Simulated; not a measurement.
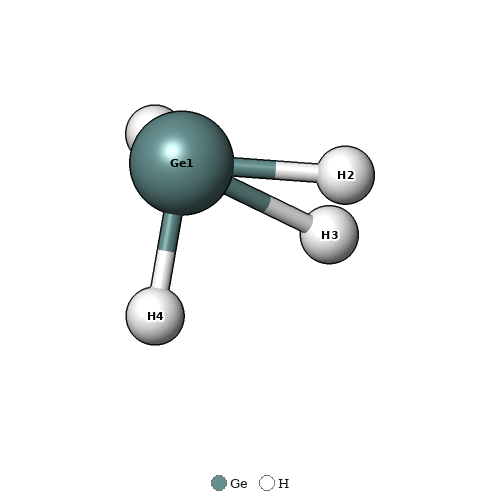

The system is the reacting system GeH₄ (fragments GeH₂ + H₂ where the first distance is long, GeH₄ where the second is long); the picture shows the reference structure. 
- Coordinates scanned: (1) distance Ge1–H2 (bond that forms); (2) distance H2–H3 (bond that breaks).
- Relaxed at each point: all other coordinates.
- Grid: 9 × 9 points.
- Points are written as (first, second).
- All energies are given in kJ/mol relative to the lowest grid point.
- Energies and slopes of some neighbouring points disagree (a jump in structure or state, or too coarse a mesh). The reference is spin-restricted, so regions where a bond is pulled apart into radicals lie too high.
- The calculation used an electronic-structure code, RKS wB97X-V/def2-TZVP.

Its coordinates:

```yaml
atoms:
  - { symbol: Ge, position_ang: [-0.2721, -0.3567, 0.7218] }
  - { symbol: H, position_ang: [0.6555, -0.8723, -0.5613] }
  - { symbol: H, position_ang: [0.5325, 0.0141, -0.9476] }
  - { symbol: H, position_ang: [-1.4290, 0.2329, -0.1572] }
  - { symbol: H, position_ang: [0.5132, 0.9820, 0.9443] }
```

Range: distance Ge1–H2 (bond that forms) from 1.359 to 2.559 Å; distance H2–H3 (bond that breaks) from 0.666 to 2.166 Å.

Predict the map.

The lowest grid point is at (1.448 Å, 2.166 Å). It lies at the edge of the scanned range, so the true minimum may lie outside. Some other grid points that lie below all their computed neighbours, which need not make them true minima: (2.026 Å, 0.777 Å) (153 kJ/mol higher). The highest grid point, (2.559 Å, 1.713 Å), lies 360 kJ/mol above the lowest.

```tsv
second ↓, first →	1.359	1.448	1.571	1.711	1.864	2.026	2.197	2.375	2.559
2.166	21	0	2	31	81	141	205	269	329
1.935	50	31	35	67	117	176	239	299	351
1.713	93	75	81	112	160	217	273	320	360
1.500	148	130	134	163	206	250	287	319	348
1.297	211	191	192	232	253	277	300	321	339
1.106	264	232	212	208	215	227	241	253	263
0.931	269	226	193	177	174	177	183	190	196
0.777	281	231	190	166	156	153	155	158	162
0.666	320	267	221	194	179	174	173	174	177
```

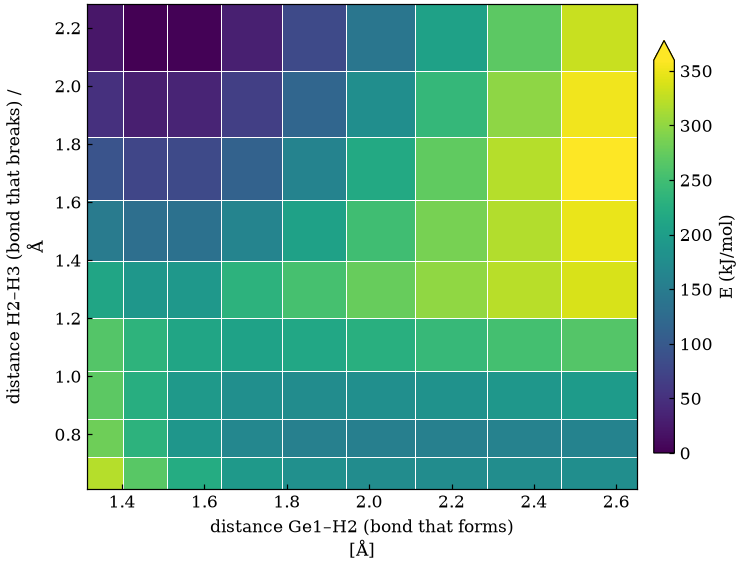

In the figure: one coloured cell a grid point, one colour for all values above the top of the scale.

Each point was launched as `dft run input.yaml --threads 1 --pin off --max-ram 2560MiB --backend cpu --events-out ev --progress --plain --runs-dir out`. The whole map (81 points run) took 13 min on 1 thread of Arm Neoverse V1, on a shared host.
